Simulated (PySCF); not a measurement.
# Ti(OtBu)2Cl2: NMR shifts and electronic excitations at several levels of theory

Aim: compute the NMR shifts and electronic excitations of Ti(OtBu)2Cl2 (`CC(C)(C)[O][Ti]([Cl])([Cl])[O]C(C)(C)C`) at several levels, and see how far they spread and what each costs.

The runs use PySCF 2.14.0, with density-fitted response routines of our own; the level of theory stands in each step. All values are computed, except where a source is named. Atoms count from 0, in the outputs and in this text.

## (1) Starting geometry

31 atoms, charge 0, multiplicity 1; geometry from: GFN2-xTB. The atoms were then displaced at random by about 0.03 Å, so the start is not that level's minimum.

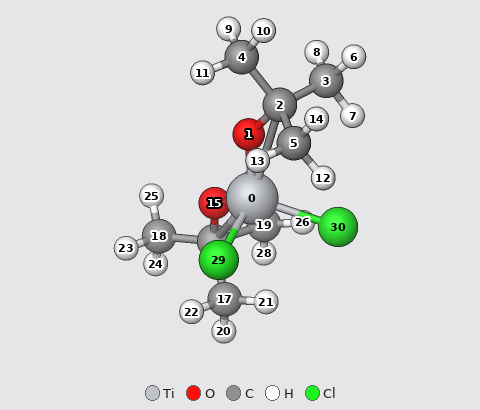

The starting geometry (titanium light grey, oxygen red, carbon grey, hydrogen white, chlorine green), atoms numbered.

## (2) Optimising the geometry at PBE0-D3(BJ)/def2-SVP

The job: settings as JSON, then the geometry in Å.

```
{"job": {"xc": "PBE0", "basis": "def2-SVP", "d3": "d3bj", "grid": 1, "maxiter": 40, "shake": 0.03, "kind": "geom"}, "charge": 0, "multiplicity": 1}
Ti    -0.256930     0.477630    -0.240580
O     -0.346110     0.175970     1.385120
C     -1.417250     0.066350     2.301780
C     -1.823760    -1.346800     2.223670
C     -0.792220     0.318410     3.695860
C     -2.459780     1.122940     1.986390
H     -2.712460    -1.495090     2.937920
H     -2.237420    -1.521610     1.203970
H     -1.140700    -2.054900     2.516580
H     -0.002240    -0.386380     3.969600
H     -1.586210     0.242730     4.509260
H     -0.340820     1.342490     3.780890
H     -2.956380     0.934150     0.974920
H     -2.060870     2.118260     2.013060
H     -3.259260     1.040720     2.732620
O      1.205500     0.140310    -0.781220
C      1.720370    -0.132780    -2.081880
C      1.015480     0.804720    -3.065650
C      3.226460     0.038070    -2.054180
C      1.311880    -1.608460    -2.404020
H      1.405400     0.641770    -4.108010
H     -0.013650     0.542450    -3.142460
H      1.239630     1.856010    -2.841400
H      3.426510     1.104730    -1.808160
H      3.709750    -0.184060    -3.025980
H      3.660040    -0.546630    -1.319990
H      0.293870    -1.832140    -2.322860
H      1.882690    -2.263140    -1.655570
H      1.755800    -1.900640    -3.437210
Cl    -0.662390     2.702190    -0.633260
Cl    -1.946380    -0.408000    -1.315730
```

On the command line:

```bash
$ OMP_NUM_THREADS=2 python probes_run.py task.json out
```

This one command runs all jobs of the session in turn.

Log:

```text
step   0  E = -2234.46933913  max force = 0.122401
step   1  E = -2234.52300240  max force = 0.030740
step   2  E = -2234.53004048  max force = 0.011606
step   3  E = -2234.53159668  max force = 0.006142
step   4  E = -2234.53242017  max force = 0.007905
step   5  E = -2234.53333582  max force = 0.007801
step   6  E = -2234.53387017  max force = 0.005301
step   7  E = -2234.53409469  max force = 0.002058
step   8  E = -2234.53413220  max force = 0.000773
step   9  E = -2234.53413339  max force = 0.000642
step  10  E = -2234.53413000  max force = 0.000577
step  11  E = -2234.53412873  max force = 0.000540
step  12  E = -2234.53412801  max force = 0.000546
step  13  E = -2234.53412764  max force = 0.000558
step  14  E = -2234.53412746  max force = 0.000565
step  15  E = -2234.53412737  max force = 0.000570
step  16  E = -2234.53412730  max force = 0.000572
step  17  E = -2234.53412724  max force = 0.000575
step  18  E = -2234.53412717  max force = 0.000577
step  19  E = -2234.53412710  max force = 0.000580
step  20  E = -2234.53412703  max force = 0.000582
step  21  E = -2234.53412696  max force = 0.000584
step  22  E = -2234.53412689  max force = 0.000586
step  23  E = -2234.53412682  max force = 0.000589
step  24  E = -2234.53412675  max force = 0.000590
step  25  E = -2234.53412668  max force = 0.000592
step  26  E = -2234.53412661  max force = 0.000593
step  27  E = -2234.53412654  max force = 0.000595
step  28  E = -2234.53412648  max force = 0.000596
step  29  E = -2234.53412641  max force = 0.000598
step  30  E = -2234.53412634  max force = 0.000599
step  31  E = -2234.53412628  max force = 0.000601
step  32  E = -2234.53412621  max force = 0.000601
step  33  E = -2234.53412615  max force = 0.000603
step  34  E = -2234.53412609  max force = 0.000603
step  35  E = -2234.53412603  max force = 0.000604
step  36  E = -2234.53412597  max force = 0.000606
step  37  E = -2234.53412591  max force = 0.000606
step  38  E = -2234.53412585  max force = 0.000607
step  39  E = -2234.53412580  max force = 0.000608
step  40  E = -2234.53412575  max force = 0.000609
optimisation not converged
```

Run time: 20 min. Hardware: 2 threads of Intel Xeon 6975P-C, shared host; peak memory 2.8 GiB.

Along the way: (not every step is listed)

| step | energy from step 0 (eV) | largest force component (eV/Å) |
| --- | --- | --- |
| 0 | 0.0000 | 6.2941 |
| 1 | -1.4603 | 1.5807 |
| 2 | -1.6518 | 0.5968 |
| 3 | -1.6941 | 0.3158 |
| 4 | -1.7165 | 0.4065 |
| 5 | -1.7414 | 0.4011 |
| 6 | -1.7560 | 0.2726 |
| 7 | -1.7621 | 0.1058 |
| 8 | -1.7631 | 0.0397 |
| 10 | -1.7630 | 0.0297 |
| 12 | -1.7630 | 0.0281 |
| 14 | -1.7630 | 0.0291 |
| 16 | -1.7630 | 0.0294 |
| 18 | -1.7630 | 0.0297 |
| 20 | -1.7630 | 0.0299 |
| 22 | -1.7630 | 0.0301 |
| 24 | -1.7630 | 0.0303 |
| 26 | -1.7630 | 0.0305 |
| 28 | -1.7630 | 0.0306 |
| 30 | -1.7629 | 0.0308 |
| 32 | -1.7629 | 0.0309 |
| 34 | -1.7629 | 0.0310 |
| 35 | -1.7629 | 0.0311 |
| 36 | -1.7629 | 0.0312 |
| 37 | -1.7629 | 0.0312 |
| 38 | -1.7629 | 0.0312 |
| 39 | -1.7629 | 0.0313 |
| 40 | -1.7629 | 0.0313 |

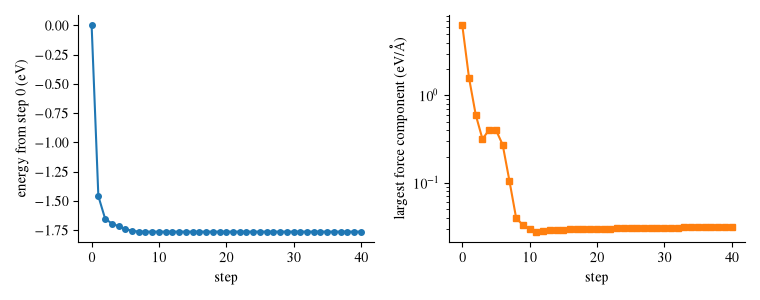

Energy and force, step by step.

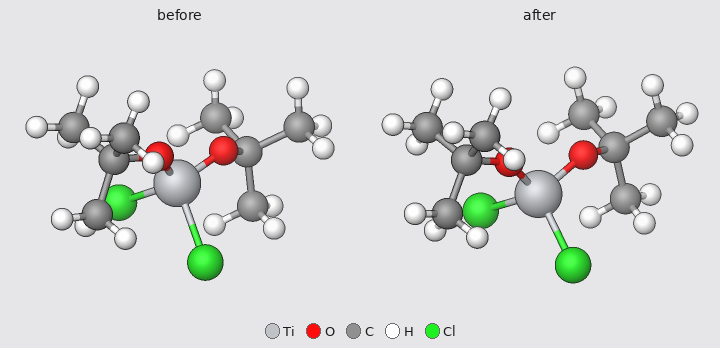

The geometry before (left) and after (right).

Close pairs (by a distance rule), those that changed most:

| bond | before (Å) | after (Å) | change (Å) |
| --- | --- | --- | --- |
| Ti0–C16 | 2.770 | 3.030 | +0.260 |
| Ti0–C2 | 2.825 | 3.019 | +0.194 |
| Ti0–O15 | 1.595 | 1.739 | +0.144 |
| Ti0–O1 | 1.656 | 1.740 | +0.084 |
| Ti0–Cl29 | 2.295 | 2.214 | -0.081 |
| C3–H8 | 1.027 | 1.100 | +0.073 |
| C18–H25 | 1.034 | 1.100 | +0.066 |
| C19–H28 | 1.162 | 1.100 | -0.062 |

The final coordinates are the input of the step that follows.

The optimisation stopped before it met its thresholds, so this geometry is not quite a stationary point, and what follows inherits that.

| at the end point | value |
| --- | --- |
| point group (found at 0.08 Å tolerance) | Cs |
| rotational constants (GHz, main isotopes) | 0.708, 0.322, 0.308 |
| dipole moment (D) | 2.37 |

## (3) NMR shieldings: PBE0/pcSseg-2+pcSseg-1

The job: settings as JSON, then the geometry in Å.

```
{"job": {"kind": "nmr", "xc": "PBE0", "basis": {"default": "pcSseg-1", "Ti": "pcSseg-2"}}, "charge": 0, "multiplicity": 1}
Ti    -0.488647     0.709579    -0.346125
O     -0.537599     0.239879     1.328486
C     -1.380925     0.087948     2.470416
C     -1.907572    -1.341330     2.446439
C     -0.511682     0.347246     3.692394
C     -2.518410     1.098500     2.369282
H     -2.574151    -1.522430     3.302696
H     -2.470097    -1.521042     1.518306
H     -1.074346    -2.057594     2.492172
H      0.332085    -0.357354     3.715352
H     -1.097458     0.225503     4.615620
H     -0.109680     1.370503     3.664272
H     -3.125617     0.903528     1.471633
H     -2.119301     2.121524     2.303155
H     -3.175417     1.034216     3.249216
O      0.972068     0.111136    -1.076262
C      1.645223    -0.203041    -2.294240
C      1.135749     0.736916    -3.381449
C      3.132268    -0.004627    -2.036415
C      1.318437    -1.654844    -2.620337
H      1.654006     0.548138    -4.333255
H      0.056554     0.588336    -3.541752
H      1.303238     1.785143    -3.092719
H      3.336212     1.041106    -1.763753
H      3.716601    -0.253228    -2.934788
H      3.464776    -0.650191    -1.210803
H      0.231018    -1.782032    -2.727580
H      1.667756    -2.316254    -1.814108
H      1.803328    -1.959816    -3.559557
Cl    -0.629999     2.909231    -0.554595
Cl    -2.209867    -0.245378    -1.358223
```

Method: GIAO PBE0/pcSseg-1 Ti:pcSseg-2 NMR shielding, non-relativistic, gas phase.

Log:

```text
coarse grid: 116384 points
cycle   1  E = -2234.7921232353  dE =  1.129e+00  |g| = 1.382e+00  |ddm| = 4.781e+00
cycle   2  E = -2222.2786614733  dE =  1.251e+01  |g| = 9.175e+00  |ddm| = 3.265e+00
cycle   3  E = -2234.9968699721  dE = -1.272e+01  |g| = 9.618e-01  |ddm| = 2.859e+00
cycle   4  E = -2235.1458763670  dE = -1.490e-01  |g| = 3.097e-01  |ddm| = 6.976e-01
cycle   5  E = -2235.1628093239  dE = -1.693e-02  |g| = 8.442e-02  |ddm| = 2.177e-01
cycle   6  E = -2235.1641996620  dE = -1.390e-03  |g| = 3.183e-02  |ddm| = 9.396e-02
cycle   7  E = -2235.1644047436  dE = -2.051e-04  |g| = 9.441e-03  |ddm| = 2.606e-02
cycle   8  E = -2235.1644248834  dE = -2.014e-05  |g| = 1.451e-03  |ddm| = 8.911e-03
cycle   9  E = -2235.1644252036  dE = -3.202e-07  |g| = 1.034e-03  |ddm| = 1.576e-03
final grid: 245528 points
cycle  10  E = -2235.1644888136  dE =  8.233e-07  |g| = 2.631e-03  |ddm| = 4.412e-03
cycle  11  E = -2235.1644806169  dE =  8.197e-06  |g| = 7.091e-03  |ddm| = 5.195e-03
cycle  12  E = -2235.1644899805  dE = -9.364e-06  |g| = 9.075e-04  |ddm| = 3.773e-03
cycle  13  E = -2235.1644901348  dE = -1.544e-07  |g| = 4.976e-05  |ddm| = 4.713e-04
cycle  14  E = -2235.1644901353  dE = -4.834e-10  |g| = 1.240e-05  |ddm| = 4.827e-05
converged SCF energy = -2235.1644901353

GIAO shielding tensors (ppm)
atom      isotropic    diamagn.    paramagn.     s11        s22        s33       span
  0 Ti    -390.165    1617.228   -2007.393   -494.179   -411.165   -265.151    229.027
  1 O     -166.840     409.320    -576.160   -530.856   -180.930    211.266    742.121
  2 C       94.470     233.724    -139.254     63.967     70.268    149.175     85.208
  3 C      153.316     248.741     -95.425    136.047    141.114    182.788     46.741
  4 C      153.304     246.733     -93.429    136.165    139.789    183.959     47.793
  5 C      150.549     250.748    -100.199    132.902    138.912    179.833     46.932
  6 H       30.191      30.093       0.099     26.878     28.068     35.628      8.750
  7 H       29.247      31.971      -2.724     25.879     28.051     33.810      7.930
  8 H       29.930      31.920      -1.990     27.023     27.979     34.788      7.765
  9 H       30.011      30.732      -0.721     26.787     28.177     35.068      8.281
 10 H       30.326      28.968       1.358     26.939     28.065     35.974      9.035
 11 H       29.791      30.480      -0.689     26.611     28.354     34.409      7.798
 12 H       29.171      31.692      -2.521     25.704     28.104     33.706      8.002
 13 H       29.146      31.364      -2.218     26.457     27.251     33.729      7.273
 14 H       29.942      29.326       0.616     26.759     27.794     35.272      8.513
 15 O     -161.745     409.415    -571.159   -511.243   -185.814    211.823    723.066
 16 C       94.276     233.706    -139.430     63.504     69.798    149.526     86.022
 17 C      150.551     250.483     -99.933    132.792    138.695    180.165     47.373
 18 C      153.344     246.772     -93.427    136.256    139.788    183.989     47.734
 19 C      152.978     248.867     -95.889    135.750    140.530    182.653     46.903
 20 H       29.947      29.253       0.694     26.752     27.787     35.303      8.551
 21 H       29.223      31.607      -2.383     25.839     28.137     33.694      7.855
 22 H       29.176      31.270      -2.093     26.521     27.299     33.710      7.190
 23 H       29.792      30.492      -0.700     26.617     28.346     34.412      7.795
 24 H       30.326      28.980       1.347     26.940     28.058     35.981      9.041
 25 H       29.994      30.789      -0.795     26.777     28.182     35.024      8.248
 26 H       29.286      32.020      -2.734     25.991     28.040     33.826      7.835
 27 H       29.899      32.003      -2.104     27.012     27.984     34.701      7.689
 28 H       30.179      30.130       0.050     26.871     28.041     35.625      8.754
 29 Cl     406.499    1153.734    -747.235    -66.266    288.906    996.857   1063.123
 30 Cl     394.314    1154.076    -759.762    -29.073    207.346   1004.669   1033.742
```

Wall time 2 min (2 threads of Intel Xeon 6975P-C, shared host); peak memory 3.2 GiB.

Shifts follow as δ = σ(reference) − σ, with reference shieldings (ppm) from runs at the same level and on the same kind of geometry: 1H TMS 31.27, 13C TMS 184.4, 17O H2O 334.6, 49Ti TiCl4 -940, 35Cl HCl 943. The references are single molecules in the gas phase, so shifts against H2O, NH3, PH3, H3PO4 or CFCl3 are not on the usual liquid scales and can be off by tens of ppm. Atoms listed in one row are averaged.

| atoms | environment | σ (ppm) | δ (ppm) |
| --- | --- | --- | --- |
| C2, C16 | carbon bonded to 3 C, O | 94.4 | 90.0 |
| C3, C4, C5, C17, C18, C19 | carbon bonded to C, 3 H | 152.3 | 32.1 |
| H6, H7, H8, H9, H10 and 13 more | hydrogen on a carbon bonded to C | 29.75 | 1.51 |
| Ti0 | Ti bonded to 2 Cl, 2 O | -390 | -550 |
| O1, O15 | oxygen bonded to C, Ti | -164.3 | 498.9 |
| Cl29, Cl30 | chlorine bonded to Ti | 400 | 543 |

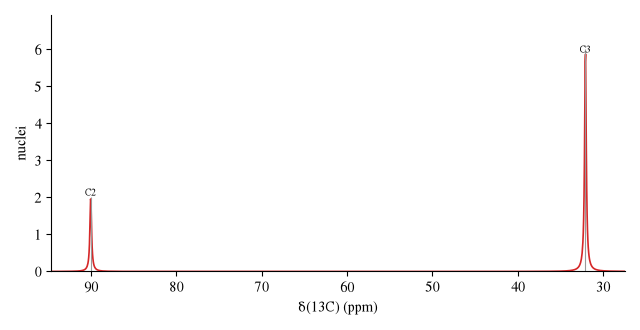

13C lines at the computed shifts, without couplings. Lines are broadened to a width of 0.23 ppm (Lorentzian).

Charges from the same density, by scheme (e):

| atoms | Mulliken | IAO | Hirshfeld | ESP fit |
| --- | --- | --- | --- | --- |
| Ti0 | 1.24 | 1.30 | 0.54 | 0.58 |
| O1, O15 | -0.58 | -0.51 | -0.22 | -0.37 |
| C2, C16 | -0.21 | 0.25 | 0.10 | 0.71 |
| C3, C4, C5, C17, C18, C19 | -0.19 | -0.42 | -0.12 | -0.58 |
| Cl29, Cl30 | -0.38 | -0.44 | -0.19 | -0.25 |

ESP fit charges:

Ti0 0.58; O1 -0.38; C2 0.72; C3 -0.58; C4 -0.59; C5 -0.56; H6 0.15; H7 0.15; H8 0.15; H9 0.15; H10 0.15; H11 0.16; H12 0.15; H13 0.15; H14 0.15; O15 -0.35; C16 0.69; C17 -0.55; C18 -0.59; C19 -0.59; H20 0.15; H21 0.14; H22 0.14; H23 0.16; H24 0.15; H25 0.15; H26 0.16; H27 0.15; H28 0.15; Cl29 -0.25; Cl30 -0.25

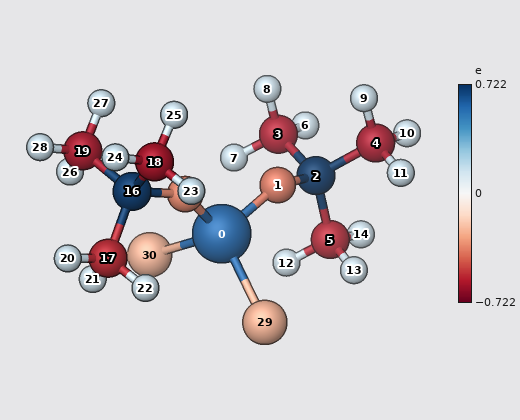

ESP fit charges, as colours on the atoms.

Mayer bond orders: Ti0–O1 1.15, Ti0–O15 1.15, Ti0–Cl29 0.98, Ti0–Cl30 0.98, O1–C2 0.76, C2–C3 1.02, C2–C4 1.03, C2–C5 1.03, O15–C16 0.76, C16–C17 1.03, C16–C18 1.03, C16–C19 1.02.

With diffuse functions Mulliken charges and Mayer bond orders lose their meaning; the other schemes are steadier.

The fields below are evaluated on a grid from the run's orbitals.

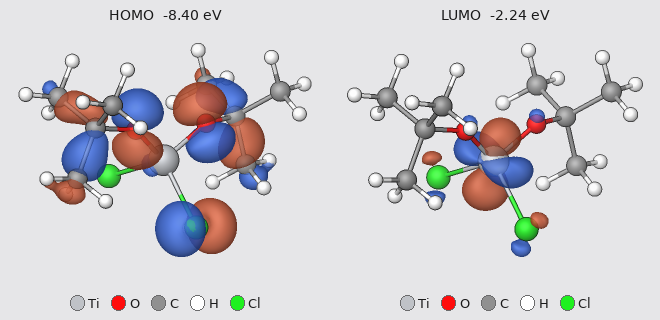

Frontier orbitals at PBE0/pcSseg-2+pcSseg-1; each surface holds 70 % of the orbital's density, blue and red mark the sign.

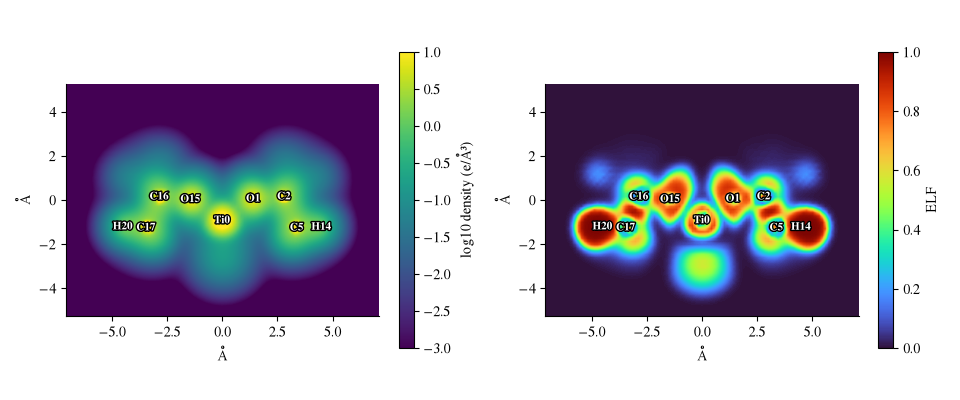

Density (left) and ELF (right) in a plane through or near 9 of the atoms.

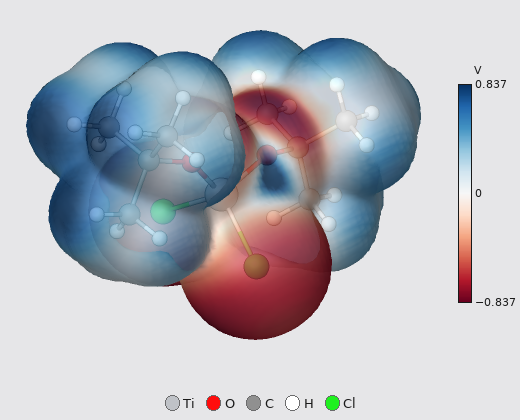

The potential that a unit positive charge feels on the 0.002 e/bohr³ surface, from -0.80 V near Cl29 to 0.84 V near Ti0.

## (4) Excited states and response: wB97X-D/def2-SVPD

Settings changed since step 3:

```diff
@@ -1,2 +1,2 @@
-{"job": {"kind": "nmr", "xc": "PBE0", "basis": {"default": "pcSseg-1", "Ti": "pcSseg-2"}}, "charge": 0, "multiplicity": 1}
+{"job": {"kind": "uv", "xc": "wB97X-D", "basis": "def2-SVPD", "ip": false, "nstates": 15}, "charge": 0, "multiplicity": 1}
 Ti    -0.488647     0.709579    -0.346125
```

With the program's defaults for keys left out, this is: TDDFT wB97X-D/def2-SVPD, vertical, gas phase, core orbitals frozen in the response.

Log:

```text
coarse grid: 116384 points
cycle   1  E = -2235.0192512800  dE =  1.392e+00  |g| = 1.338e+00  |ddm| = 1.670e+01
cycle   2  E = -2230.2314240424  dE =  4.788e+00  |g| = 5.856e+00  |ddm| = 1.771e+01
cycle   3  E = -2235.3655700588  dE = -5.134e+00  |g| = 6.153e-01  |ddm| = 1.536e+01
cycle   4  E = -2235.4189142553  dE = -5.334e-02  |g| = 2.412e-01  |ddm| = 2.016e+00
cycle   5  E = -2235.4319693594  dE = -1.306e-02  |g| = 4.727e-02  |ddm| = 1.393e+00
cycle   6  E = -2235.4324536626  dE = -4.843e-04  |g| = 1.410e-02  |ddm| = 2.762e-01
cycle   7  E = -2235.4325052134  dE = -5.155e-05  |g| = 4.652e-03  |ddm| = 1.007e-01
cycle   8  E = -2235.4325106863  dE = -5.473e-06  |g| = 2.088e-03  |ddm| = 2.277e-02
final grid: 245528 points
cycle   9  E = -2235.4311893315  dE = -2.941e-06  |g| = 3.784e-03  |ddm| = 6.196e-02
cycle  10  E = -2235.4311840499  dE =  5.282e-06  |g| = 6.448e-03  |ddm| = 2.301e-02
cycle  11  E = -2235.4311921883  dE = -8.138e-06  |g| = 6.524e-04  |ddm| = 2.088e-02
cycle  12  E = -2235.4311922663  dE = -7.795e-08  |g| = 2.904e-04  |ddm| = 3.304e-03
cycle  13  E = -2235.4311922866  dE = -2.033e-08  |g| = 7.541e-05  |ddm| = 1.375e-03
cycle  14  E = -2235.4311922899  dE = -3.231e-09  |g| = 3.717e-05  |ddm| = 5.176e-04
cycle  15  E = -2235.4311922904  dE = -5.398e-10  |g| = 1.229e-05  |ddm| = 2.807e-04
converged SCF energy = -2235.4311922904

Static polarisability (au): isotropic 171.627, principal 154.042 162.047 198.791

Singlet excitations
state   eV       nm        f      main configurations
  1   4.6908    264.3   0.00128   H->L 0.94
  2   4.7948    258.6   0.00829   H-1->L 0.69, H-2->L 0.22
  3   4.8943    253.3   0.01774   H-2->L 0.63, H-1->L 0.20
  4   5.0720    244.4   0.00926   H-1->L+1 0.51, H-2->L+1 0.17, H->L+1 0.13
  5   5.3817    230.4   0.01942   H-2->L+1 0.61, H-1->L+1 0.27
  6   5.4298    228.3   0.01447   H->L+1 0.64, H-2->L+1 0.08
  7   5.4444    227.7   0.00114   H-4->L 0.82, H->L+2 0.08
  8   5.5025    225.3   0.00034   H-1->L+2 0.51, H-2->L+2 0.17, H-4->L 0.10
  9   5.5527    223.3   0.00716   H-3->L 0.69
 10   5.7052    217.3   0.01487   H->L+2 0.71, H-1->L+2 0.10
 11   5.7567    215.4   0.00317   H-2->L+2 0.45, H-5->L 0.27, H-1->L+2 0.15
 12   5.8568    211.7   0.00137   H-1->L+3 0.46, H-6->L 0.14, H-2->L+3 0.12
 13   5.8680    211.3   0.00013   H-7->L 0.50, H-2->L+3 0.21
 14   5.9008    210.1   0.02577   H-5->L 0.26, H-6->L 0.23, H-2->L+2 0.13
 15   5.9754    207.5   0.00151   H-2->L+3 0.40, H-7->L 0.21, H-1->L+3 0.15

Triplet excitations (Tamm-Dancoff, eV): 4.5733 4.5842 4.6305 4.8096
```

It took 3.5 min on 2 threads of Intel Xeon 6975P-C, shared host; peak memory 4.1 GiB.

Frontier orbitals and where they lie:

| orbital | eV | atoms |
| --- | --- | --- |
| HOMO−3 | -11.06 | Cl29 22 %, Cl30 19 %, O15 10 % |
| HOMO−2 | -10.34 | Cl29 24 %, Cl30 22 %, O15 18 % |
| HOMO−1 | -10.34 | O1 23 %, O15 18 %, Cl30 13 % |
| HOMO | -10.28 | Cl29 30 %, O1 16 %, Cl30 14 % |
| LUMO | -0.64 | Ti0 77 %, Cl30 8 %, Cl29 8 % |
| LUMO+1 | -0.12 | Ti0 75 %, O1 7 %, O15 7 % |
| LUMO+2 | 0.20 | Ti0 68 %, Cl30 9 %, Cl29 9 % |

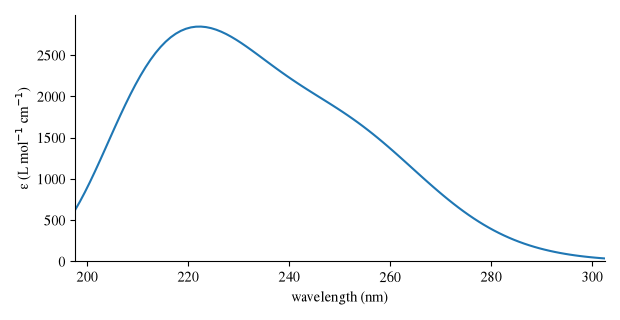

Absorption spectrum: each of the 15 states is a Gaussian band of 0.4 eV half-width at 1/e. Beyond the last state computed it falls off for lack of states.

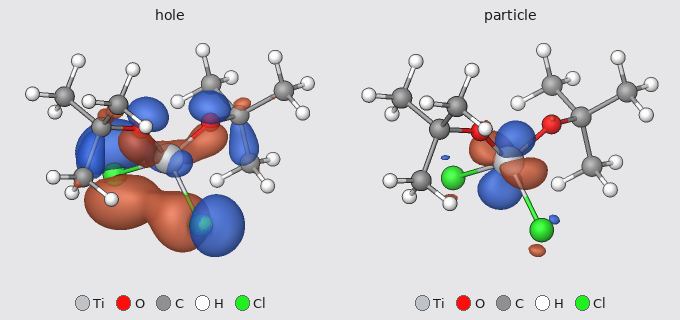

Leading natural transition orbitals of singlet state 14: the electron leaves the hole (left) for the particle orbital (right).

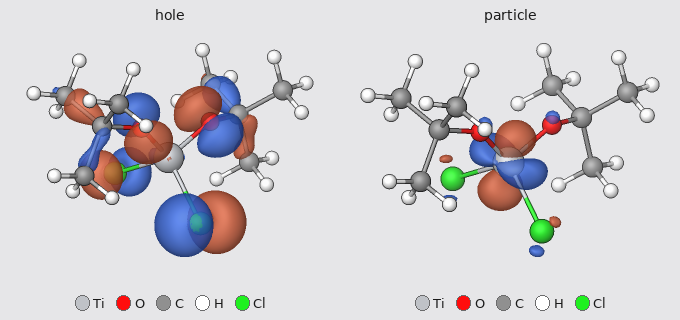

Leading natural transition orbitals of singlet state 1: the electron leaves the hole (left) for the particle orbital (right).

Ground-state properties from the same run:

| property | computed |
| --- | --- |
| dipole moment (D) | 2.59 |
| polarisability (Å³) | 25.43 |
| HOMO–LUMO gap (eV) | 9.64 |
| −ε(HOMO) (eV) | 10.28 |

(Part 1 of 2 ends here.)
